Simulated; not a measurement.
# LiTa4H2: one candidate of a structure search, part 2 of 3

The task: take a trial cell of LiTa4H2 to zero force and stress.

DFT PBE, scalar-relativistic, plane waves, PAW.

## (3) A loose first relaxation

Input file input.yaml:

```yaml
crystal:
  lattice:
    - [0.0, 3.55327156, 3.55327156]
    - [3.55327156, 0.0, 3.55327156]
    - [3.55327156, 3.55327156, 0.0]
  atoms:
    - { symbol: Li, position: [0.75, 0.75, 0.75] }
    - { symbol: Ta, position: [0.36473349, 0.36473349, 0.36473349] }
    - { symbol: Ta, position: [0.36473349, 0.36473349, 0.90579952] }
    - { symbol: Ta, position: [0.36473349, 0.90579952, 0.36473349] }
    - { symbol: Ta, position: [0.90579952, 0.36473349, 0.36473349] }
    - { symbol: H, position: [0.25, 0.25, 0.25] }
    - { symbol: H, position: [0.0, 0.0, 0.0] }
basis:
  ecutwfc: 420
kpoints:
  mp_grid: { grid: [4, 4, 4] }
hamiltonian:
  xc: pbe
scf:
  occupations: { method: gaussian, width: 0.1 }
  lower_state_search: "off"
output:
  forces: true
  stress: true
  eigenvalues: true
relax:
  adjacent_minimum: "off"
  f_tol: 0.04
  max_steps: 70
  cell: { stress_tol: 0.4 }
```

Run with:

```
$ dft run input.yaml --threads 1 --pin off --max-ram 2048MiB --backend cpu --events-out ev --progress --plain --runs-dir out
```

What it wrote:

```text
Warning: RAYON_NUM_THREADS=1 ignored (pool sized by the plan → 1); use --threads N
Engine: dft, aarch64-unknown-linux-gnu
Pseudopotentials: kind: paw
Pseudopotential: Li, paw, valence charge 3, recommended cutoff 420 eV (normal), Li.paw
Pseudopotential: Ta, paw, valence charge 13, recommended cutoff 420 eV (normal), Ta.paw
Pseudopotential: H, paw, valence charge 1, recommended cutoff 420 eV (normal), H.paw
Functional definition: PBE
  parameter kappa = 0.804
  parameter beta = 0.06672455060314922
  exchange = pbe_x(kappa = kappa, mu = beta*pi^2/3)
  correlation = pbe_c(beta = beta)
Crystal: 7 atoms, lattice volume = 89.725 Å³
Basis set: ecut = 420 eV, 1807 PW (Γ), exchange–correlation on 72×72×72 points (8 copies of the dense FFT grid, shifted against one another)
Bands: 36, of which v1, the nominal top of the filled ones, is band 29 counted from 1 (28 counted from 0)
Symmetry: 24 space group operations
Space group: F-43m (ITA 216), of the structure as read, at distance tolerance 4.5e-5 Å
k-points: 8 of 64 (time reversal used)
Non-local potential: Li, projectors of the file, l = 0: 3, l = 1: 2, l = 2: 1
Non-local potential: Ta, projectors of the file, l = 0: 3, l = 1: 2, l = 2: 2, l = 3: 1
Non-local potential: H, projectors of the file, l = 0: 2, l = 1: 1
PAW form: soft (Blöchl's): semilocal exchange-correlation on the pseudo side does not see the compensation charge
PAW one-centre angular grid: Li, 110 points (default); XC on 64 Gauss nodes
PAW one-centre angular grid: Ta, 590 points (default); XC on 64 Gauss nodes
PAW one-centre angular grid: H, 110 points (default); XC on 64 Gauss nodes
Initial density: superposition of atomic densities (neutral atoms: chi_scale 0, normalization atom), corrected by the library's trained network
Initial wavefunctions: pseudopotential atomic-orbital guess
Functional: x = pbe(κ = 0.804, μ = 0.2195149727645171), c = pbe(β = 0.06672455060314922)
SCF iter   1: F=—  HF=-41363.898395 eV  |F-HF|=—  |Δ(HF+E_count)|=         —  Δρ=1.41e0  dr2=3.76e3  ethr=1.77e-3  ⟨swp⟩=19.2  Hψ=3052  notcnv=0  defer=16
preconditioner: auto → LDOS  [metal: Δε(μ)=0.013 eV  Ē_g=13.870 eV  σ=0.100 eV  W_gap=0.07  n_scr=26 (ndim 8)  ℏωp=16.2 eV  f_vac=0.140  D(μ)=15.25/eV (n_scr^D=258)  β→1.0]
SCF iter   2: F=—  HF=-40502.045159 eV  |F-HF|=—  |Δ(HF+E_count)|=    8.62e2  Δρ=1.60e0  dr2=1.40e3  ethr=1.77e-3  ⟨swp⟩=17.4  Hψ=3826  notcnv=0  defer=15
SCF iter   3: F=—  HF=-39952.237394 eV  |F-HF|=—  |Δ(HF+E_count)|=    5.50e2  Δρ=4.01e-1  dr2=7.34e1  ethr=1.77e-3  ⟨swp⟩=13.1  Hψ=2351  notcnv=0  defer=20
SCF iter   4: F=—  HF=-39943.918847 eV  |F-HF|=—  |Δ(HF+E_count)|=    8.32e0  Δρ=1.20e-1  dr2=7.30e0  ethr=1.77e-3  ⟨swp⟩=10.5  Hψ=1425  notcnv=0  defer=20
SCF iter   5: F=—  HF=-39944.600540 eV  |F-HF|=—  |Δ(HF+E_count)|=   6.82e-1  Δρ=3.72e-2  dr2=6.34e-1  ethr=1.77e-3  ⟨swp⟩=7.5  Hψ=867  notcnv=0  defer=11
SCF iter   6: F=—  HF=-39944.577243 eV  |F-HF|=—  |Δ(HF+E_count)|=   2.33e-2  Δρ=6.30e-3  dr2=5.27e-2  ethr=1.11e-3  ⟨swp⟩=5.6  Hψ=606  notcnv=0  defer=11
SCF iter   7: F=—  HF=-39944.568815 eV  |F-HF|=—  |Δ(HF+E_count)|=   8.43e-3  Δρ=1.91e-3  dr2=4.01e-3  ethr=9.24e-5  ⟨swp⟩=2.9  Hψ=536  notcnv=0  defer=9
SCF iter   8: F=—  HF=-39944.568512 eV  |F-HF|=—  |Δ(HF+E_count)|=   3.04e-4  Δρ=3.86e-4  dr2=8.44e-5  ethr=7.04e-6  ⟨swp⟩=2.9  Hψ=474  notcnv=0  defer=9
SCF iter   9: F=—  HF=-39944.568541 eV  |F-HF|=—  |Δ(HF+E_count)|=   2.93e-5  Δρ=8.08e-5  dr2=4.82e-6  ethr=1.48e-7  ⟨swp⟩=2.8  Hψ=426  notcnv=0  defer=9
SCF iter  10: F=—  HF=-39944.568542 eV  |F-HF|=—  |Δ(HF+E_count)|=   1.59e-6  Δρ=1.96e-5  dr2=4.33e-7  ethr=8.46e-9  ⟨swp⟩=2.8  Hψ=446  notcnv=0  defer=9
SCF iter  11: F=-39944.568542 eV  HF=-39944.568542 eV  |F-HF|=1.92e-9  |Δ(HF+E_count)|=   6.23e-8  Δρ=4.98e-6  dr2=1.35e-8  ethr=1.75e-10  ⟨swp⟩=18.2  Hψ=2206  notcnv=0
SCF 1 converged in 11 iterations: F = -39944.568542 eV  dr2 = 1.35e-8
relax step   1: F+E_penalty+E_count = -39944.56854236 eV  Δ(F+E_penalty+E_count) = +0.000e0 eV  max|allowed force component| = 1.190e1 eV/Å  Δτ_max = 0.0000 Å  P = +87.378 GPa  Ω = 89.725 Å³  (11 SCF iters, dr2 threshold 1.00e-7 eV, accepted)
Crystal: 7 atoms, lattice volume = 103.456 Å³
Basis set: ecut = 420 eV, 2085 PW (Γ), exchange–correlation on 72×72×72 points (8 copies of the dense FFT grid, shifted against one another)
Initial density: handed on by an earlier stage of this run
Initial wavefunctions: those handed on with the density
SCF iter   1: F=—  HF=-39956.639473 eV  |F-HF|=—  |Δ(HF+E_count)|=         —  Δρ=5.13e-2  dr2=6.46e0  ethr=3.10e-3  ⟨swp⟩=8.5  Hψ=1295  notcnv=0
preconditioner: auto → Resta (q_TF=auto, 2.470 Å⁻¹)  ε∞=16.3  [insulator: Δε(μ)=0.165 eV  Ē_g=4.481 eV  σ=0.100 eV  W_gap=0.76  n_scr=26 (ndim 8)  ℏωp=17.5 eV  f_vac=0.000  D(μ)=1.71/eV (n_scr^D=14)  ε∞_Penn≈16.3]
SCF iter   2: F=—  HF=-39955.312487 eV  |F-HF|=—  |Δ(HF+E_count)|=    1.33e0  Δρ=2.46e-2  dr2=1.48e0  ethr=3.10e-3  ⟨swp⟩=2.6  Hψ=498  notcnv=0  defer=17
SCF iter   3: F=—  HF=-39954.918815 eV  |F-HF|=—  |Δ(HF+E_count)|=   3.94e-1  Δρ=3.90e-3  dr2=1.11e-2  ethr=2.60e-3  ⟨swp⟩=2.9  Hψ=468  notcnv=0  defer=16
SCF iter   4: F=—  HF=-39954.919118 eV  |F-HF|=—  |Δ(HF+E_count)|=   3.03e-4  Δρ=1.61e-3  dr2=5.13e-3  ethr=1.95e-5  ⟨swp⟩=2.1  Hψ=426  notcnv=0  defer=16
SCF iter   5: F=—  HF=-39954.918271 eV  |F-HF|=—  |Δ(HF+E_count)|=   8.47e-4  Δρ=4.28e-4  dr2=3.77e-4  ethr=9.01e-6  ⟨swp⟩=1.5  Hψ=277  notcnv=0  defer=16
SCF iter   6: F=—  HF=-39954.918189 eV  |F-HF|=—  |Δ(HF+E_count)|=   8.20e-5  Δρ=1.27e-4  dr2=1.68e-5  ethr=6.62e-7  ⟨swp⟩=2.0  Hψ=361  notcnv=0  defer=16
SCF iter   7: F=-39954.918189 eV  HF=-39954.918189 eV  |F-HF|=2.16e-7  |Δ(HF+E_count)|=   6.00e-7  Δρ=2.14e-5  dr2=5.16e-7  ethr=1.23e-9  ⟨swp⟩=11.8  Hψ=1527  notcnv=0
the search or the solves at the SCF's close seem to have found levels that the self-consistency loop had missed (the run counts 1). By its estimate they hold under 1e-12 electrons; where the run keeps them, the occupations were computed again with them
SCF 2 converged in 7 iterations: F = -39954.918189 eV  dr2 = 5.16e-7
relax step   2: F+E_penalty+E_count = -39954.91818860 eV  Δ(F+E_penalty+E_count) = -1.035e1 eV  max|allowed force component| = 1.643e0 eV/Å  Δτ_max = 0.1432 Å  P = +29.021 GPa  Ω = 103.456 Å³  energy of the carried Pulay correction = -1.288e-2 eV  (7 SCF iters, dr2 threshold 7.00e-7 eV, accepted)
Crystal: 7 atoms, lattice volume = 117.592 Å³
Basis set: ecut = 420 eV, 2277 PW (Γ), exchange–correlation on 72×72×72 points (8 copies of the dense FFT grid, shifted against one another)
iter 1 solved again at ethr=9.91e-4 eV; its pass at ethr=3.10e-3 eV (dr2=5.65e-1 eV) is discarded
SCF iter   1: F=—  HF=-39956.663233 eV  |F-HF|=—  |Δ(HF+E_count)|=         —  Δρ=1.35e-2  dr2=5.63e-1  ethr=9.91e-4  ⟨swp⟩=1.0  Hψ=1647  notcnv=0
preconditioner: auto → Resta (q_TF=auto, 2.418 Å⁻¹)  ε∞=17.5  [insulator: Δε(μ)=0.146 eV  Ē_g=4.046 eV  σ=0.100 eV  W_gap=0.69  n_scr=26 (ndim 8)  ℏωp=16.4 eV  f_vac=0.000  D(μ)=3.81/eV (n_scr^D=26)  ε∞_Penn≈17.5]
SCF iter   2: F=—  HF=-39956.565974 eV  |F-HF|=—  |Δ(HF+E_count)|=   9.73e-2  Δρ=6.73e-3  dr2=1.55e-1  ethr=9.88e-4  ⟨swp⟩=1.6  Hψ=293  notcnv=0
SCF iter   3: F=—  HF=-39956.527642 eV  |F-HF|=—  |Δ(HF+E_count)|=   3.83e-2  Δρ=1.33e-3  dr2=2.41e-3  ethr=2.73e-4  ⟨swp⟩=2.0  Hψ=389  notcnv=0  defer=4
SCF iter   4: F=—  HF=-39956.527455 eV  |F-HF|=—  |Δ(HF+E_count)|=   1.87e-4  Δρ=3.13e-4  dr2=1.65e-4  ethr=4.24e-6  ⟨swp⟩=2.0  Hψ=392  notcnv=0  defer=4
SCF iter   5: F=—  HF=-39956.527411 eV  |F-HF|=—  |Δ(HF+E_count)|=   4.36e-5  Δρ=1.20e-4  dr2=1.75e-5  ethr=2.90e-7  ⟨swp⟩=2.0  Hψ=464  notcnv=0  defer=4
SCF iter   6: F=—  HF=-39956.527412 eV  |F-HF|=—  |Δ(HF+E_count)|=   1.14e-6  Δρ=2.83e-5  dr2=9.96e-7  ethr=3.06e-8  ⟨swp⟩=2.0  Hψ=420  notcnv=0  defer=4
SCF iter   7: F=-39956.527412 eV  HF=-39956.527412 eV  |F-HF|=1.28e-8  |Δ(HF+E_count)|=   6.99e-8  Δρ=5.27e-6  dr2=4.50e-8  ethr=1.23e-9  ⟨swp⟩=9.0  Hψ=1133  notcnv=0
SCF 3 converged in 7 iterations: F = -39956.527412 eV  dr2 = 4.50e-8
relax step   3: F+E_penalty+E_count = -39956.52741236 eV  Δ(F+E_penalty+E_count) = -1.609e0 eV  max|allowed force component| = 1.198e0 eV/Å  Δτ_max = 0.0008 Å  P = +9.270 GPa  Ω = 117.592 Å³  energy of the carried Pulay correction = -2.438e-2 eV  (7 SCF iters, dr2 threshold 7.00e-7 eV, accepted)
[... 11 lines left out ...]
relax step   4: F+E_penalty+E_count = -39956.93382015 eV  Δ(F+E_penalty+E_count) = -4.064e-1 eV  max|allowed force component| = 6.403e-1 eV/Å  Δτ_max = 0.0229 Å  P = +2.053 GPa  Ω = 125.071 Å³  energy of the carried Pulay correction = -2.986e-2 eV  (6 SCF iters, dr2 threshold 7.00e-7 eV, accepted)
[... 13 lines left out ...]
relax step   5: F+E_penalty+E_count = -39957.03547588 eV  Δ(F+E_penalty+E_count) = -1.017e-1 eV  max|allowed force component| = 1.897e-1 eV/Å  Δτ_max = 0.0476 Å  P = +1.393 GPa  Ω = 127.043 Å³  energy of the carried Pulay correction = -3.124e-2 eV  (6 SCF iters, dr2 threshold 7.00e-7 eV, accepted)
[... 12 lines left out ...]
relax step   6: F+E_penalty+E_count = -39957.04639119 eV  Δ(F+E_penalty+E_count) = -1.092e-2 eV  max|allowed force component| = 1.488e-2 eV/Å  Δτ_max = 0.0085 Å  P = -0.215 GPa  Ω = 128.852 Å³  energy of the carried Pulay correction = -3.249e-2 eV  (6 SCF iters, dr2 threshold 7.00e-7 eV, accepted)
Basis set: ecut = 420 eV, 2565 PW (Γ), exchange–correlation on 80×80×80 points (8 copies of the dense FFT grid, shifted against one another)
Initial wavefunctions: pseudopotential atomic-orbital guess (no wavefunctions were taken with the density)
iter 1 solved again at ethr=6.46e-7 eV; its pass at ethr=3.10e-3 eV (dr2=3.68e-4 eV) is discarded
SCF iter   1: F=—  HF=-39957.085937 eV  |F-HF|=—  |Δ(HF+E_count)|=         —  Δρ=1.30e-3  dr2=2.34e-4  ethr=6.46e-7  ⟨swp⟩=2.2  Hψ=1775  notcnv=0
preconditioner: auto → Kerker (q_TF=auto, 2.382 Å⁻¹)  [metal: Δε(μ)=0.048 eV  Ē_g=3.795 eV  σ=0.100 eV  W_gap=0.25  n_scr=26 (ndim 8)  ℏωp=15.7 eV  f_vac=0.000  D(μ)=8.39/eV (n_scr^D=88)]
SCF iter   2: F=—  HF=-39957.089924 eV  |F-HF|=—  |Δ(HF+E_count)|=   3.99e-3  Δρ=6.83e-4  dr2=7.21e-5  ethr=4.10e-7  ⟨swp⟩=2.0  Hψ=335  notcnv=0
SCF iter   3: F=—  HF=-39957.091277 eV  |F-HF|=—  |Δ(HF+E_count)|=   1.35e-3  Δρ=2.53e-5  dr2=7.94e-7  ethr=1.26e-7  ⟨swp⟩=2.0  Hψ=481  notcnv=0
SCF iter   4: F=—  HF=-39957.091265 eV  |F-HF|=—  |Δ(HF+E_count)|=   1.27e-5  Δρ=7.29e-6  dr2=1.42e-7  ethr=1.39e-9  ⟨swp⟩=2.0  Hψ=363  notcnv=0
SCF iter   5: F=—  HF=-39957.091265 eV  |F-HF|=—  |Δ(HF+E_count)|=   2.83e-8  Δρ=1.97e-6  dr2=1.49e-8  ethr=2.49e-10  ⟨swp⟩=2.0  Hψ=362  notcnv=0
SCF iter   6: F=-39957.091265 eV  HF=-39957.091265 eV  |F-HF|=4.51e-10  |Δ(HF+E_count)|=   3.76e-9  Δρ=6.95e-7  dr2=1.16e-9  ethr=7.86e-12  ⟨swp⟩=4.9  Hψ=927  notcnv=0
SCF 7 converged in 6 iterations: F = -39957.091265 eV  dr2 = 1.16e-9
relax step   7: F+E_penalty+E_count = -39957.09126467 eV  Δ(F+E_penalty+E_count) = -4.487e-2 eV  max|allowed force component| = 1.589e-2 eV/Å  Δτ_max = 0.0000 Å  P = -0.094 GPa  Ω = 128.852 Å³  stress off target by 9.35e-2 GPa  SCF on the basis re-selected at this cell (its energy is not comparable with the rows above)  (6 SCF iters)
basis re-selected at this cell: Δ(F+E_penalty+E_count) = -4.487e-2 eV, ΔP = +0.121 GPa vs the last step (what re-selecting the basis moved, of the pressure what is left beyond the Pulay correction that the steps carried, after the strain that the cell walked since its last selection, with what the two solves' SCF thresholds leave and, on support functions, any second-order correction that the steps lacked; it is no measure of the basis error at this ecutwfc). The dense FFT grid was sized anew with the basis: this SCF ran on 40×40×40 points, the steps before it on 36×36×36, so part of this shift can come from that change (see relax.cell in the input reference). This SCF's stress stands 9.35e-2 GPa from its target on what of the cell is left free (relax.cell.stress_tol is 4.00e-1 GPa) and its largest allowed force component is 1.59e-2 eV/Å (relax.f_tol is 4.00e-2 eV/Å): within both
SCF converged after 6 iterations
Free energy (F): -39957.091265 eV
Harris-Foulkes:  -39957.091265 eV  (|F-HF|=4.51e-10)
Internal energy: -39957.049379 eV  (E = F + TS)
E sigma→0 (E₀):  -39957.070322 eV
Entropy (-TS):   -0.041885 eV (-5.984 meV/atom)
Fermi energy:    9.797298 eV
--- Per-component energies (eV) ---
  E_band       = -943.220727
  E_kinetic    = 1504.143123
  E_local      = -4491.201247  (includes V_loc(G=0)·N_el)
  E_nonlocal   = 31.885320
  E_hartree    = 1659.623578
  E_xc         = -894.545437
  E_vxc        = -842.698313  (∫ρ·V_xc dr)
  E_paw        = -33608.195912  (= ΣΔE_a)
  E_vpaw       = -464.594471  (= ΣTr[D̂ρ^β])
  E_aug_tail   = -0.001507  (compensation charges beyond the density's cutoff)
  E_ewald      = -4158.757297
  E_smearing   = -0.041885  (= −TS)
  E_closure    = 0.000000  (closes the sum)
  Σ components = -39957.091265   (vs F -39957.091265, Δ=0.00e0)
--- Forces (eV/Å), atoms counted from 1 ---
  atom   1  Li     0.00000000     0.00000000     0.00000000
  atom   2  Ta     0.01589260     0.01589260     0.01589260
  atom   3  Ta    -0.01589260    -0.01589260     0.01589260
  atom   4  Ta    -0.01589260     0.01589260    -0.01589260
  atom   5  Ta     0.01589260    -0.01589260    -0.01589260
  atom   6  H      0.00000000     0.00000000     0.00000000
  atom   7  H      0.00000000     0.00000000     0.00000000
  max |Σ_I F_I| component: 4.07e-17 eV/Å
--- Stress (GPa, compression-positive) ---
       -0.093514       0.000000       0.000000
        0.000000      -0.093514      -0.000000
        0.000000      -0.000000      -0.093514
  P = ⅓ Tr σ = -0.0935 GPa (-0.935 kbar)
--- Band table (eV; the first three rows and the last of 8) ---
  k-point 0: bands = ["-57.8260", "-57.6884", "-57.6884", "-57.6884", "-35.3950", "-25.2958", "-24.6763", "-24.6763", "-24.6763", "-24.5075", "-24.5075", "-23.9931", "-23.9931", "-23.9931", "-23.6898", "-23.6898", "-23.6898", "0.5235", "4.9346", "6.7708", "6.7708", "6.7708", "8.1519", "8.1519", "8.1519", "8.6026", "8.6026", "9.4942", "10.8699", "11.9705", "11.9705", "11.9705", "13.1845", "13.1845", "13.1845", "13.2511"]
  k-point 1: bands = ["-57.8162", "-57.6984", "-57.6884", "-57.6884", "-35.3950", "-25.1836", "-24.6415", "-24.6353", "-24.6353", "-24.4772", "-24.4772", "-24.0531", "-24.0531", "-23.9931", "-23.8667", "-23.7091", "-23.7091", "0.9376", "5.3050", "6.8295", "7.1300", "7.1300", "7.6264", "8.5023", "8.5023", "8.9169", "8.9169", "9.3319", "9.8843", "11.0711", "11.0711", "11.4584", "12.1223", "12.1223", "13.1019", "13.1794"]
  k-point 2: bands = ["-57.8043", "-57.7104", "-57.6884", "-57.6884", "-35.3950", "-25.0599", "-24.6045", "-24.6045", "-24.5419", "-24.4033", "-24.4033", "-24.1504", "-24.1504", "-24.1197", "-23.9930", "-23.7246", "-23.7246", "1.4264", "6.1121", "6.2896", "7.5269", "7.5274", "7.5274", "8.1810", "9.0618", "9.0618", "9.7226", "9.7964", "9.7964", "10.2236", "10.2236", "10.5905", "10.5905", "11.1329", "12.9821", "12.9821"]
  k-point 7: bands = ["-57.7943", "-57.7206", "-57.6883", "-57.6883", "-35.3950", "-24.8814", "-24.6618", "-24.5657", "-24.4974", "-24.4571", "-24.3989", "-24.1629", "-24.1553", "-24.0776", "-24.0613", "-23.7986", "-23.7927", "1.8678", "5.9959", "6.4835", "7.7436", "7.8734", "8.2538", "8.5009", "8.5243", "8.6778", "8.8779", "9.4813", "9.8989", "10.0266", "10.2441", "10.6899", "11.4726", "11.5508", "11.6674", "12.0908"]
--- Relaxed structure (6 steps of the walk, 6 accepted, 1 SCFs on fresh bases) ---
  F+E_penalty+E_count = -39957.09126467 eV   max|allowed force component| = 1.589e-2 eV/Å   (the final SCF, on the basis selected at the relaxed cell)
  cell:  # Å, volume = 128.8519 Å³
    - [4.2352710215194706e-33, 4.008854827581075, 4.008854827581075]
    - [4.008854827581075, 8.165199930465549e-33, 4.008854827581075]
    - [4.008854827581075, 4.008854827581075, 1.3692479782318108e-33]
  atoms:
    - { symbol: Li, position: [0.7499999999999999, 0.7499999999999999, 0.7499999999999999] }
    - { symbol: Ta, position: [0.381465898507841, 0.381465898507841, 0.381465898507841] }
    - { symbol: Ta, position: [0.381465898507841, 0.381465898507841, 0.8556023044764771] }
    - { symbol: Ta, position: [0.381465898507841, 0.8556023044764771, 0.38146589850784096] }
    - { symbol: Ta, position: [0.8556023044764771, 0.381465898507841, 0.38146589850784096] }
    - { symbol: H, position: [0.25, 0.25, 0.25] }
    - { symbol: H, position: [3.569990687592252e-17, 3.575221451029004e-17, 3.5673753058738776e-17] }
```

Run time: 29 s. Hardware: 1 thread of Arm Neoverse V1, shared host; peak memory 0.34 GiB.

The steps of the relaxation:

| step | E - E(step 1) (eV/cell) | largest force component (eV/Å) | pressure (GPa) | volume (Å³) |
| --- | --- | --- | --- | --- |
| 1 | 0.0000 | 11.8954 | 87.38 | 89.73 |
| 2 | -10.3496 | 1.6433 | 29.02 | 103.46 |
| 3 | -11.9589 | 1.1982 | 9.27 | 117.59 |
| 4 | -12.3653 | 0.6403 | 2.05 | 125.07 |
| 5 | -12.4669 | 0.1897 | 1.39 | 127.04 |
| 6 | -12.4778 | 0.0149 | -0.21 | 128.85 |
| 7 | -12.5227 | 0.0159 | -0.09 | 128.85 |

Step 1 is the start. Step 7 repeats the geometry before it on a plane-wave basis chosen anew for that cell, so its energy need not be comparable with the rows above.

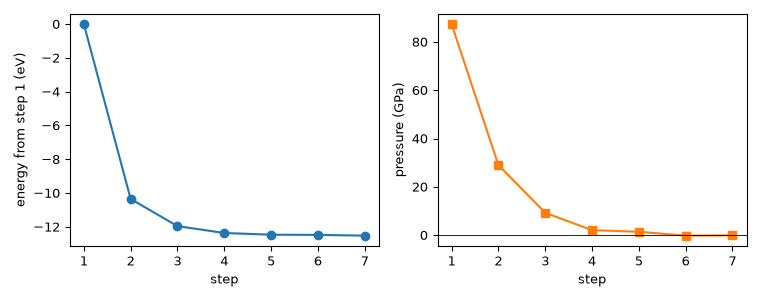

Energy and pressure along the relaxation.

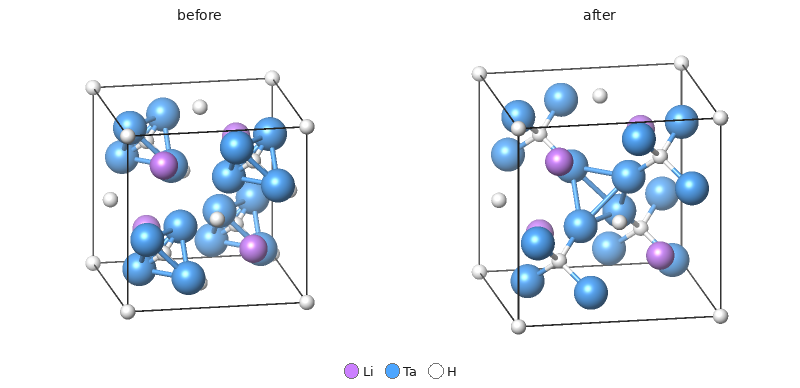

The structure before (left) and after (right) the relaxation, drawn at the same scale.

Lengths and angles in the start's conventional setting:

|  | before | after | change |
| --- | --- | --- | --- |
| a (Å) | 7.107 | 8.018 | +12.8 % |
| b (Å) | 7.107 | 8.018 | +12.8 % |
| c (Å) | 7.107 | 8.018 | +12.8 % |
| volume (Å³/atom) | 12.82 | 18.41 | +43.6 % |
| shortest distance (Å) | 1.412 | 1.826 | +29.3 % |
| space group (0.01 Å) | F-43m | F-43m | same |

Forces and stress were held to the start's 24 operations: a distortion of lower symmetry was not tested.

[end of part 2 of 3]
